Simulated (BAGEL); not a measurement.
# CS2 (SMILES S=C=S): CASPT2(16,12)/6-31G(d) (density fitting with cc-pvqz-jkfit, spherical functions)

What is the energy change on altering one bond length of CS2 at CASPT2(16,12)/6-31G* (density fitting with cc-pvqz-jkfit, spherical functions)? 

Program for the calculation: BAGEL 1.2.2.

1 further run of the same task is left out (set aside as unsound or not needed). Runs told in other sessions of the task aren't counted.

### 1 The system as given

CS2 has 3 atoms, charge 0, and is taken as a singlet. As SMILES, `S=C=S`. The shape is that of a PBE0-D4/def2-TZVP optimisation.

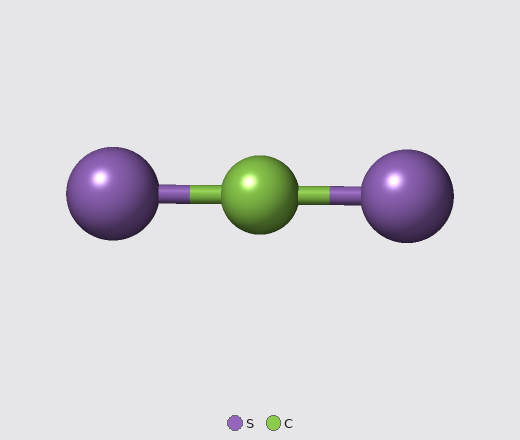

The structure, seen from a chosen angle (sulfur purple, carbon green).

### 2 The energy at CASPT2(16,12)/6-31G(d) (density fitting with cc-pvqz-jkfit, spherical functions)

input.json

```json
{ "bagel": [

{
  "title": "molecule",
  "basis": "6-31gs.json",
  "df_basis": "cc-pvqz-jkfit",
  "angstrom": true,
  "geometry": [
    { "atom": "S", "xyz": [    1.357000,   -0.156000,    0.729100 ] },
    { "atom": "C", "xyz": [    0.000000,    0.000000,    0.000000 ] },
    { "atom": "S", "xyz": [   -1.357000,    0.156000,   -0.729100 ] }
  ]
},
{
  "title": "hf"
},
{
  "title": "casscf",
  "nstate": 1,
  "nact": 12,
  "nclosed": 11,
  "maxiter": 200,
  "natocc": true
},
{
  "title": "print",
  "file": "orbitals.molden",
  "orbitals": true
},
{
  "title": "smith",
  "method": "caspt2",
  "ms": true,
  "xms": true,
  "sssr": true,
  "shift": 0.0,
  "ncore": 11
}

]}
```

The basis set 6-31G* is read from a file made from the Basis Set Exchange's data (not shown).

Started as:

```bash
BAGEL_NUM_THREADS=1 BAGEL input.json > input.out
```

The program printed:

```text
* using 1 threads per process

  ===============================================================
  ===============================================================

  *** Geometry ***

  { "atom" : "S", "xyz" : [      2.564358,     -0.294797,      1.377799 ] },
  { "atom" : "C", "xyz" : [      0.000000,      0.000000,      0.000000 ] },
  { "atom" : "S", "xyz" : [     -2.564358,      0.294797,     -1.377799 ] },

  Number of auxiliary basis functions:      402

  Since a DF basis is specified, we compute 2- and 3-index integrals:
    o Being stored without compression. Storage requirement is 0.008 GB

  Number of basis functions:       50
  Number of electrons      :       38

    * METHOD: MOLECULE                             0.12

  *** RHF ***

  === Nuclear Repulsion ===
   109.3662733863

      * DIIS with orbital gradients will be used.

  === RHF iteration (6-31gs.json) ===
      0       -832.85733844          0.00867998           0.03
      1       -832.87632867          0.00441345           0.03
      2       -832.88050289          0.00205029           0.03
      3       -832.88150037          0.00011444           0.03
      4       -832.88150817          0.00003881           0.03
      5       -832.88150911          0.00001032           0.03
      6       -832.88150918          0.00000172           0.03
      7       -832.88150918          0.00000014           0.03
      8       -832.88150918          0.00000003           0.03
      9       -832.88150918          0.00000001           0.03
    * SCF iteration converged.

    * Permanent dipole moment:
           (    0.000000,    -0.000000,    -0.000000) a.u.

    * METHOD: HF                                   0.34

  ---------------------------
      CASSCF calculation
  ---------------------------

    * nstate   :      1
    * nclosed  :     11
    * nact     :     12
    * nvirt    :     27
  === CASSCF iteration (6-31gs.json) ===

    * Using the second-order algorithm

      0  0      -832.96862669     4.60e-03      7.67

      1  0      -833.01193522     1.58e-03      8.84

      2  0      -833.02031229     4.43e-04      8.82

      3  0      -833.02102331     1.88e-04      8.80

      4  0      -833.02113316     7.86e-05      8.27

      5  0      -833.02115222     3.23e-05      8.48

      6  0      -833.02115543     1.32e-05      8.72

      7  0      -833.02115596     5.37e-06      8.65

      8  0      -833.02115605     2.18e-06      8.78

      9  0      -833.02115606     8.83e-07      8.82

     10  0      -833.02115607     3.58e-07      8.89

     11  0      -833.02115607     1.45e-07      9.01

     12  0      -833.02115607     5.88e-08      8.81

     13  0      -833.02115607     2.38e-08      8.78

     14  0      -833.02115607     9.66e-09      8.73

    * Second-order optimization converged. *

     guess   0:   closed 11111111....         open ............

  === FCI iteration ===

      0  0      -832.87746613     9.55e-04      0.41
      1  0      -832.99624737     4.56e-04      0.40
      2  0      -833.01679572     1.99e-04      0.42
      3  0      -833.02052952     7.69e-05      0.41
      4  0      -833.02107487     2.82e-05      0.42
      5  0      -833.02114366     1.16e-05      0.41
      6  0      -833.02115390     5.01e-06      0.41
      7  0      -833.02115576     1.83e-06      0.41
      8  0      -833.02115602     7.05e-07      0.41
      9  0      -833.02115606     2.87e-07      0.42
     10  0      -833.02115607     1.12e-07      0.41
     11  0      -833.02115607     4.60e-08      0.41
     12  0      -833.02115607     1.71e-08      0.41
     13  0      -833.02115607     6.30e-09      0.41
     14  0      -833.02115607     2.49e-09      0.42
     15  0      -833.02115607     8.68e-10      0.42
     16  0      -833.02115607     3.02e-10      0.42
     17  0      -833.02115607     1.17e-10      0.41
     18  0 *    -833.02115607     4.66e-11      0.39

     * ci vector, state   0, <S^2> = -0.0000
       22222222....    -0.9450696705
       2222222.2...     0.0863559076
       222222.2.2..     0.0863559076
       22222.22.2..     0.0787360698
       2222.2222...     0.0787360698
       222222baba..     0.0727830537
       222222abab..     0.0727830537
       222222aabb..     0.0629537463
       222222bbaa..     0.0629537463
       2222ba22ab..     0.0530674820
       2222ab22ba..     0.0530674820

    * METHOD: CASSCF                             138.77

    * METHOD: PRINT                                0.00

  === SMITH program ===

    * freezing 11 orbitals

    * Approximate memory requirement for SMITH calulation per MPI process:
      o Storage requirement for T-amplitude, lambda, and residual is 0.00 GB
      o Storage requirement for MO integrals is 0.00 GB
    * Calculating and saving rdm4f

    * Third and Fock-weighted fourth order RDM ( 1, 1) evaluation
      will be done with 5 passes

    * Zeroth order energy : state  0      -10.0976526849

    * CASPT2 iteration is performed using redundant basis

      ---- iteration ----

        0    -0.24066342     0.00764157      1.12
        1    -0.24196135     0.00069333      1.12
        2    -0.24197664     0.00006374      1.13
        3    -0.24197677     0.00000715      1.11
        4    -0.24197677     0.00000093      1.12

      -------------------

    * CASPT2 energy : state  0     -833.2631328373
        reference weight              0.9141731154

    * METHOD: SMITH                              149.17

  ===============================================================
```

Wall time 4.8 min (1 thread of Arm Neoverse V2, shared host); peak memory 12 GiB.

### 3 The distorted shape, same level

input.json

```json
{ "bagel" : [

{
  "title" : "molecule",
  "basis" : "6-31gs.json",
  "df_basis" : "cc-pvqz-jkfit",
  "angstrom" : "true",
  "geometry" : [
    { "atom" : "S", "xyz" : [       1.560553,      -0.179400,       0.838467 ] },
    { "atom" : "C", "xyz" : [       0.000000,       0.000000,       0.000000 ] },
    { "atom" : "S", "xyz" : [      -1.357000,       0.156000,      -0.729100 ] }
  ]
},

{ "title" : "hf" },

{ "title" : "casscf", "nstate" : 1, "nact" : 12, "nclosed" : 11, "maxiter" : 200, "natocc" : "true" },

{ "title" : "print", "file" : "orbitals.molden", "orbitals" : "true" },

{ "title" : "smith", "method" : "caspt2", "ms" : "true", "xms" : "true", "sssr" : "true", "shift" : 0.0, "ncore" : 11 }

]}
```

The basis set 6-31G* is read from a file made from the Basis Set Exchange's data (not shown).

Started as:

```bash
BAGEL_NUM_THREADS=1 BAGEL input.json > input.out
```

The program printed:

```text
* using 1 threads per process

  ===============================================================
  ===============================================================

  *** Geometry ***

  { "atom" : "S", "xyz" : [      2.949018,     -0.339017,      1.584473 ] },
  { "atom" : "C", "xyz" : [      0.000000,      0.000000,      0.000000 ] },
  { "atom" : "S", "xyz" : [     -2.564358,      0.294797,     -1.377799 ] },

  Number of auxiliary basis functions:      402

  Since a DF basis is specified, we compute 2- and 3-index integrals:
    o Being stored without compression. Storage requirement is 0.008 GB

  Number of basis functions:       50
  Number of electrons      :       38

    * METHOD: MOLECULE                             0.12

  *** RHF ***

  === Nuclear Repulsion ===
   102.0345406380

      * DIIS with orbital gradients will be used.

  === RHF iteration (6-31gs.json) ===
      0       -832.80443070          0.01169297           0.03
      1       -832.82439280          0.00904986           0.03
      2       -832.84431079          0.00209692           0.03
      3       -832.84581952          0.00042039           0.03
      4       -832.84589113          0.00016723           0.03
      5       -832.84591398          0.00007320           0.03
      6       -832.84591806          0.00001247           0.03
      7       -832.84591822          0.00000392           0.03
      8       -832.84591824          0.00000202           0.03
      9       -832.84591824          0.00000095           0.03
     10       -832.84591824          0.00000039           0.03
     11       -832.84591824          0.00000014           0.03
     12       -832.84591824          0.00000002           0.03
     13       -832.84591824          0.00000001           0.03
    * SCF iteration converged.

    * Permanent dipole moment:
           (    0.698395,    -0.080287,     0.375240) a.u.

    * METHOD: HF                                   0.46

  ---------------------------
      CASSCF calculation
  ---------------------------

    * nstate   :      1
    * nclosed  :     11
    * nact     :     12
    * nvirt    :     27
  === CASSCF iteration (6-31gs.json) ===

    * Using the second-order algorithm

      0  0      -832.94933299     5.50e-03      9.97

      1  0      -832.99063625     1.51e-03     10.64

      2  0      -832.99745751     4.14e-04     10.57

      3  0      -832.99798272     1.66e-04     10.56

      4  0      -832.99805814     6.55e-05     10.22

      5  0      -832.99807026     2.60e-05     10.16

      6  0      -832.99807220     1.03e-05     10.04

      7  0      -832.99807251     4.12e-06      9.89

      8  0      -832.99807256     1.64e-06      9.87

      9  0      -832.99807257     6.55e-07      9.89

     10  0      -832.99807257     2.62e-07      9.85

     11  0      -832.99807257     1.05e-07      9.96

     12  0      -832.99807257     4.19e-08      9.91

     13  0      -832.99807257     1.68e-08     10.23

     14  0      -832.99807257     6.74e-09     10.29

    * Second-order optimization converged. *

     guess   0:   closed 11111111....         open ............

  === FCI iteration ===

      0  0      -832.83933459     9.69e-04      0.42
      1  0      -832.96590536     4.89e-04      0.42
      2  0      -832.99149416     2.26e-04      0.42
      3  0      -832.99651950     1.08e-04      0.42
      4  0      -832.99772767     4.88e-05      0.41
      5  0      -832.99796419     2.71e-05      0.41
      6  0      -832.99804773     1.35e-05      0.42
      7  0      -832.99806828     5.79e-06      0.41
      8  0      -832.99807173     2.65e-06      0.41
      9  0      -832.99807241     1.21e-06      0.41
     10  0      -832.99807254     5.32e-07      0.41
     11  0      -832.99807257     2.25e-07      0.42
     12  0      -832.99807257     9.46e-08      0.41
     13  0      -832.99807257     3.98e-08      0.41
     14  0      -832.99807257     1.53e-08      0.42
     15  0      -832.99807257     6.51e-09      0.41
     16  0      -832.99807257     3.15e-09      0.42
     17  0      -832.99807257     1.65e-09      0.42
     18  0      -832.99807257     9.27e-10      0.42
     19  0      -832.99807257     4.74e-10      0.42
    ** throwing out 1 trial vectors **
     20  0      -832.99807257     2.11e-10      0.43
    ** throwing out 1 trial vectors **
     21  0 *    -832.99807257     8.90e-11      0.39

     * ci vector, state   0, <S^2> = -0.0000
       22222222....    -0.9344860659
       2222222.2...     0.0889666836
       222222.2.2..     0.0889666836
       22222.22.2..     0.0813223226
       2222.2222...     0.0813223226
       222222baba..     0.0724773623
       222222abab..     0.0724773623
       222.2222..2.     0.0628882081
       222222aabb..     0.0609468467
       222222bbaa..     0.0609468467
       2222ab22ba..    -0.0572248287
       2222ba22ab..    -0.0572248287
       222ba222b.a.     0.0502361399
       222ab222a.b.     0.0502361399
       222a2b22.ab.    -0.0502361399
       222b2a22.ba.    -0.0502361399

    * METHOD: CASSCF                             162.05

    * METHOD: PRINT                                0.00

  === SMITH program ===

    * freezing 11 orbitals

    * Approximate memory requirement for SMITH calulation per MPI process:
      o Storage requirement for T-amplitude, lambda, and residual is 0.00 GB
      o Storage requirement for MO integrals is 0.00 GB
    * Calculating and saving rdm4f

    * Third and Fock-weighted fourth order RDM ( 1, 1) evaluation
      will be done with 5 passes

    * Zeroth order energy : state  0       -9.8352257286

    * CASPT2 iteration is performed using redundant basis

      ---- iteration ----

        0    -0.23703980     0.00683559      1.14
        1    -0.23812421     0.00057303      1.14
        2    -0.23813494     0.00005024      1.14
        3    -0.23813503     0.00000545      1.14
        4    -0.23813503     0.00000067      1.15

      -------------------

    * CASPT2 energy : state  0     -833.2362075979
        reference weight              0.9132891679

    * METHOD: SMITH                              152.09

  ===============================================================
```

It took 5.3 min on 1 thread of Arm Neoverse V2, shared host; peak memory 12 GiB.

### 4 Summary of results

At CASPT2(16,12)/6-31G* (density fitting with cc-pvqz-jkfit, spherical functions), 11 core orbitals frozen:

```
                                                         quantity          value
                                        first shape: total energy  -833.26313 Eh
                                    distorted shape: total energy  -833.23621 Eh
energy change with the S1–C2 bond stretched from 1.548 to 1.781 Å       0.733 eV
```

With the S1–C2 bond stretched from 1.548 to 1.781 Å the energy rises by 0.73 eV (16.9 kcal/mol). The first shape isn't relaxed at this level, so the change isn't measured from a minimum.
